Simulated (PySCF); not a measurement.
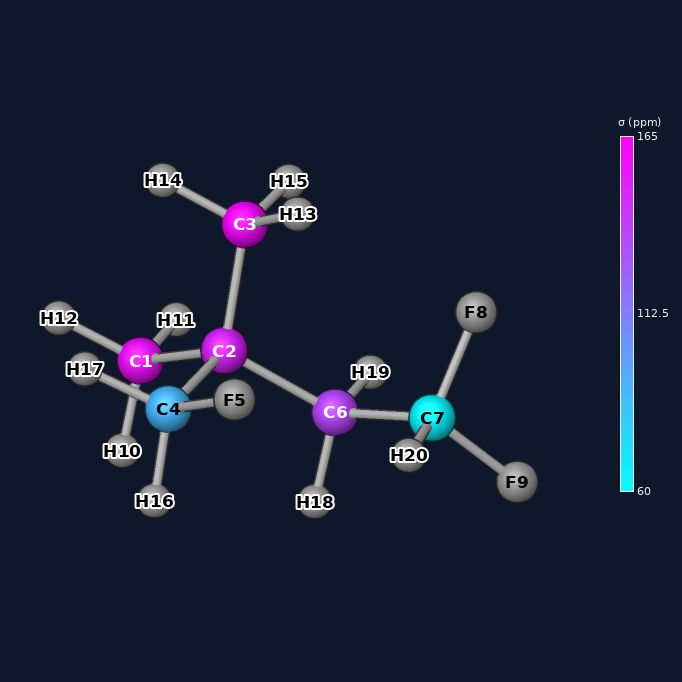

Atoms are coloured by their isotropic NMR shieldings (C only, the others grey). The computed structure is the end point of a PBE0-D3(BJ)/def2-SVP optimisation. No frequency run is at hand to confirm it as a minimum. Level of theory: GIAO PBE0/pcSseg-1 NMR shielding, non-relativistic, IEF-PCM acetone (PySCF 2.14.0).

Question: Which C atom is the most shielded (lowest chemical shift)?

Answer: C3 (160.8 ppm).

Question: Which C atom is the least shielded (highest chemical shift)?

Answer: C7 (63.9 ppm).

Question: How wide is the range of C shifts?

Answer: 96.9 ppm.

Give the isotropic NMR shieldings of the C atoms atom by atom.

| atom | σ (ppm) |
| --- | --- |
| C1 | 157.8 |
| C2 | 150.4 |
| C3 | 160.8 |
| C4 | 89.9 |
| C6 | 136.0 |
| C7 | 63.9 |

The PBE0/pcSseg-1 NMR shielding run behind this (20 atoms in its input) needed 73 s of wall time on one thread of Arm Neoverse N1, with a peak memory of 1.2 GiB. The host was shared with other jobs, which can slow a run.
